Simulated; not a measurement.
Hs: atomic calculation

System: the neutral hassium atom in the configuration [Rn] 5f14 6d6 7s2 (high spin). It sits in a hard spherical wall of radius 12 bohr.
Method: scalar-relativistic Kohn-Sham, LDA (Slater exchange, Perdew-Wang correlation), spin-polarised, spherical densities, point nucleus (the in-house radial solver).

The input:
```
Z 108
configuration [Rn] 5f14 6d6 7s2 7p0 6f0 7d0
relativity scalar-relativistic
functional lda,pw
spin polarised
nucleus point
wall 12 bohr
c 137.035999084
```

Energies in input and log are in hartree, lengths in bohr.

Hardware: 1 CPU thread, shared host.

Output:
```
1s      1   1.0000       -6432.31160738
2s      1   1.0000       -1286.38280090
2p      1   3.0000        -985.51296778
3s      1   1.0000        -340.83677383
3p      1   3.0000        -260.27126383
3d      1   5.0000        -208.65130368
4s      1   1.0000         -95.08451023
4p      1   3.0000         -69.03486705
4d      1   5.0000         -49.38536426
4f      1   7.0000         -30.56514348
5s      1   1.0000         -23.60362512
5p      1   3.0000         -15.02686746
5d      1   5.0000          -8.00635720
5f      1   7.0000          -1.57976377
6s      1   1.0000          -3.90182955
6p      1   3.0000          -1.76102504
6d      1   5.0000          -0.22284577
7s      1   1.0000          -0.31519512
7p      1   0.0000          -0.04996528
6f      1   0.0000           0.13490730
7d      1   0.0000           0.07656725
1s      2   1.0000       -6432.31157798
2s      2   1.0000       -1286.37928904
2p      2   3.0000        -985.50967998
3s      2   1.0000        -340.83510870
3p      2   3.0000        -260.26958153
3d      2   5.0000        -208.64873092
4s      2   1.0000         -95.08145629
4p      2   3.0000         -69.03190191
4d      2   5.0000         -49.38196941
4f      2   7.0000         -30.56194798
5s      2   1.0000         -23.59703934
5p      2   3.0000         -15.02060275
5d      2   5.0000          -7.99925470
5f      2   7.0000          -1.56376428
6s      2   1.0000          -3.87051228
6p      2   3.0000          -1.70537205
6d      2   1.0000          -0.15573781
7s      2   1.0000          -0.26212391
7p      2   0.0000          -0.03170569
6f      2   0.0000           0.13624425
7d      2   0.0000           0.08013147
Etot -42604.50604007887
Ekin 55418.77259393317
Encl -112747.31418868956
Eh 15341.721815442914
Exc -617.686260765397
err 2.78326296036401e-09
it 15
```

Orbitals:

```tsv
orbital	occupation	energy (eV)	⟨r⟩ (bohr)	outer maximum (bohr)
1s up	1	−175032.1	0.01045	0.00575
1s down	1	−175032.1	0.01045	0.00575
2s up	1	−35004.3	0.04389	0.0366
2s down	1	−35004.2	0.04389	0.0366
2p up	3	−26817.2	0.04360	0.0335
2p down	3	−26817.1	0.04360	0.0335
3s up	1	−9274.6	0.1143	0.106
3s down	1	−9274.6	0.1143	0.106
3p up	3	−7082.3	0.1232	0.113
3p down	3	−7082.3	0.1232	0.113
3d up	5	−5677.7	0.1133	0.0936
3d down	5	−5677.6	0.1133	0.0936
4s up	1	−2587.4	0.2443	0.234
4s down	1	−2587.3	0.2443	0.234
4p up	3	−1878.5	0.2722	0.260
4p down	3	−1878.5	0.2722	0.260
4d up	5	−1343.8	0.2810	0.262
4d down	5	−1343.8	0.2810	0.262
4f up	7	−831.720	0.2680	0.222
4f down	7	−831.633	0.2680	0.222
5s up	1	−642.287	0.4857	0.469
5s down	1	−642.108	0.4857	0.469
5p up	3	−408.902	0.5601	0.535
5p down	3	−408.731	0.5600	0.535
5d up	5	−217.864	0.6371	0.590
5d down	5	−217.671	0.6368	0.590
6s up	1	−106.174	1.023	0.950
6s down	1	−105.322	1.019	0.948
6p up	3	−47.920	1.297	1.16
6p down	3	−46.406	1.290	1.16
5f up	7	−42.988	0.8040	0.670
5f down	7	−42.552	0.8001	0.670
7s up	1	−8.577	2.723	2.32
7s down	1	−7.133	2.835	2.37
6d up	5	−6.064	2.063	1.60
6d down	1	−4.238	2.142	1.59
7p up	0	−1.360	4.426	3.59
7p down	0	−0.863	4.760	3.88
7d up	0	2.084	7.087	7.19
7d down	0	2.180	7.170	7.35
6f up	0	3.671	7.623	7.96
6f down	0	3.707	7.687	8.00
```

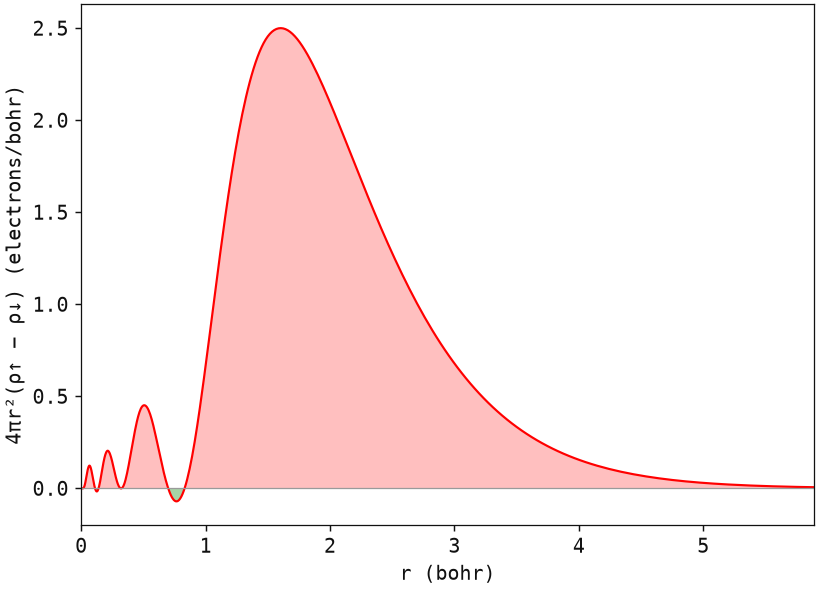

Fig. 1: The radial spin density. The curve integrates to 4 unpaired electrons, held by 6d (+4). Its largest value, 2.50 electrons/bohr, lies near r = 1.6 bohr. Regions of the opposite sign hold 0.0067 electrons in all, from the polarisation of filled shells.

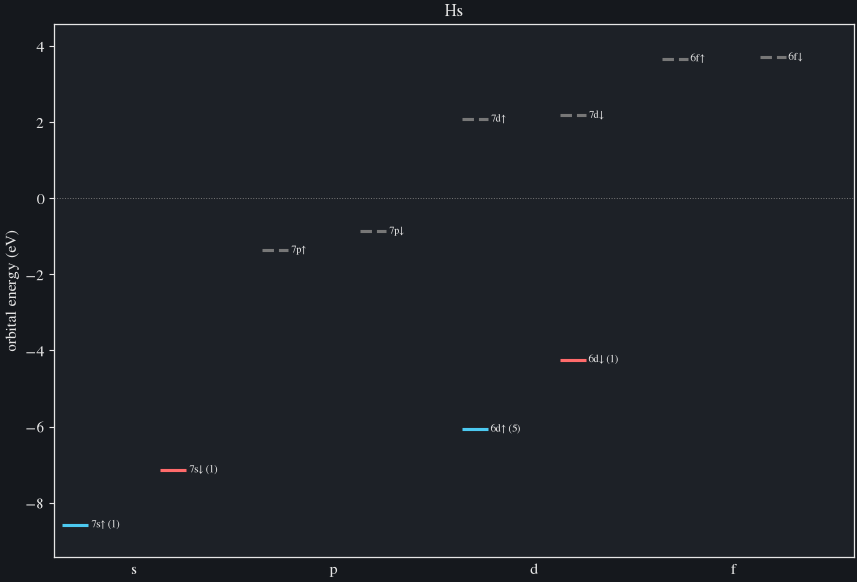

Fig. 2: The outer levels are drawn (occupations in brackets, up spins at the left of each column and down spins at the right, empty levels dashed). The highest occupied level is 6d down at −4.24 eV. From the top down the occupied levels run 6d down (−4.24 eV), 6d up (−6.06 eV), 7s down (−7.13 eV), 7s up (−8.58 eV). The lowest empty level drawn is 7p up at −1.36 eV. The largest exchange splitting (down less up) among the shells drawn in both spins is that of 6d, 1.83 eV.

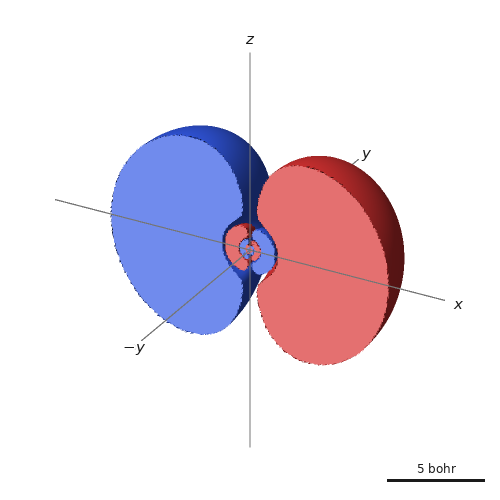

Fig. 3: The 7p(x) orbital of down spin. The surface of constant |ψ| that holds about 90 % of the electron is drawn, red where ψ is positive and blue where it is negative, with the half in front of the xz plane cut away and the cut face painted. The radial function comes from the spherical calculation and is multiplied by a real spherical harmonic; the overall sign is chosen so that the largest lobe of P(r) is positive; at the scalar-relativistic level it is the large component. It has the nodal plane yz and 5 radial nodes, at r = 0.0477, 0.135, 0.302, 0.644 and 1.58 bohr; only the outer 2 can be made out at this scale. The outermost maximum of P² lies at 3.88 bohr, ⟨r⟩ = 4.76 bohr, 90 % of the charge lies within 7.22 bohr, and the eigenvalue is −0.863 eV (the orbital is empty).

Results in brief:

- outcome: converged
- total energy: −42604.5060 hartree
- kinetic energy: 55418.7726 hartree
- electron–nucleus energy: −112747.3142 hartree
- Hartree energy: 15341.7218 hartree
- exchange–correlation energy: −617.686261 hartree
- radius at density 0.001 e/bohr³: 4.61 bohr
- pressure on the wall: 0.000167 GPa
- SCF iterations: 15

The run behind this took 0.35 s (wall time) on one thread (processor not recorded).
